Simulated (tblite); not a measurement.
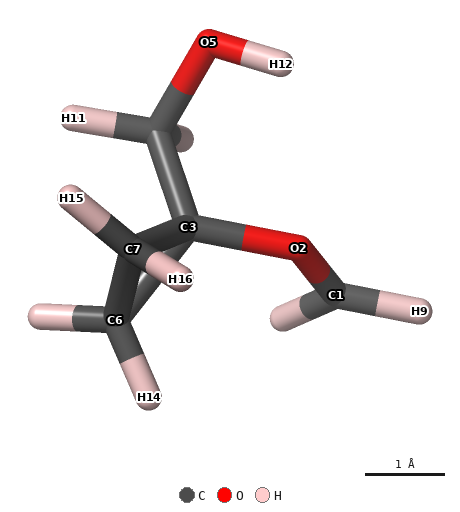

This is the input geometry for a relaxation of C₅H₉O₂ (multiplicity 2). The picture is a stick view, seen at a tilt.

Computed with GFN2-xTB geometry optimisation, gas phase in tblite 0.8.0.

```xyz
16

C    -1.6108   -0.4054    1.4447
O    -0.3996    0.1740    1.3026
C     0.1254    0.1267   -0.0392
C     0.7459   -1.1717   -0.4463
O     1.8087   -1.4917    0.4648
C    -0.5348    1.0315   -1.0702
C     0.7976    1.4121   -0.4786
H    -2.1217   -0.7700    0.5790
H    -2.0064   -0.3681    2.4491
H     0.0101   -1.9926   -0.3953
H     1.1542   -1.1458   -1.4537
H     1.4701   -1.2896    1.3513
H    -0.5542    0.7097   -2.0913
H    -1.3904    1.6134   -0.7731
H     1.6754    1.3443   -1.0988
H     0.8229    2.2320    0.2436
```

> Where does the relaxation end?

After 67 geometry steps the energy has fallen by 0.122 eV. The atom that moves furthest after the best rigid fit is H8 (0.23 Å). By element the largest moves are H 0.23 Å, O 0.10 Å, C 0.08 Å. Among the contacts that change: C4–O5 1.436 → 1.404 Å, C3–C4 1.496 → 1.522 Å, C3–C6 1.522 → 1.502 Å, C1–O2 1.350 → 1.366 Å. Among the angles between lasting bonds that change: H8–C1–H9 126.1° → 121.7°, O2–C3–C4 115.7° → 112.2°, O5–C4–H10 107.4° → 110.6°. Cost: 0.34 s on 1 thread of Arm Neoverse V1, on a shared host.

Step by step:

| step | E − E(0), eV |
| --- | --- |
| 0 | 0.0000 |
| 1 | -0.0685 |
| 2 | -0.0796 |
| 3 | -0.0877 |
| 4 | -0.0945 |
| 5 | -0.0974 |
| 6 | -0.0999 |
| 7 | -0.1019 |
| 8 | -0.1039 |
| 9 | -0.1056 |
| 10 | -0.1072 |
| 13 | -0.1111 |
| 16 | -0.1148 |
| 19 | -0.1164 |
| 22 | -0.1174 |
| 25 | -0.1181 |
| 28 | -0.1188 |
| 31 | -0.1194 |
| 34 | -0.1199 |
| 37 | -0.1201 |
| 40 | -0.1203 |
| 43 | -0.1204 |
| 46 | -0.1206 |
| 49 | -0.1209 |
| 52 | -0.1211 |
| 55 | -0.1212 |
| 58 | -0.1213 |
| 61 | -0.1214 |
| 64 | -0.1215 |
| 67 | -0.1215 |

Final geometry:

```xyz
16

C    -1.6073   -0.4741    1.4146
O    -0.4032    0.1542    1.2717
C     0.1329    0.1610   -0.0233
C     0.7442   -1.1809   -0.3991
O     1.8671   -1.4822    0.3886
C    -0.5164    1.0159   -1.0734
C     0.7900    1.4340   -0.4584
H    -2.2469   -0.5818    0.5571
H    -2.0030   -0.4122    2.4083
H    -0.0275   -1.9604   -0.2879
H     1.0900   -1.1666   -1.4341
H     1.6290   -1.3438    1.3138
H    -0.5249    0.6587   -2.0912
H    -1.3998    1.5682   -0.7906
H     1.6930    1.3593   -1.0434
H     0.7752    2.2595    0.2360
```

The end point in the same view:

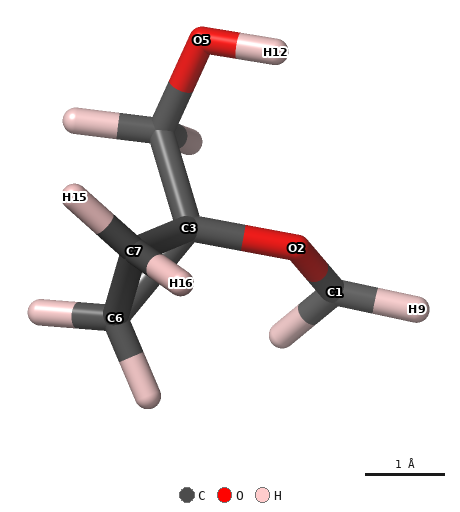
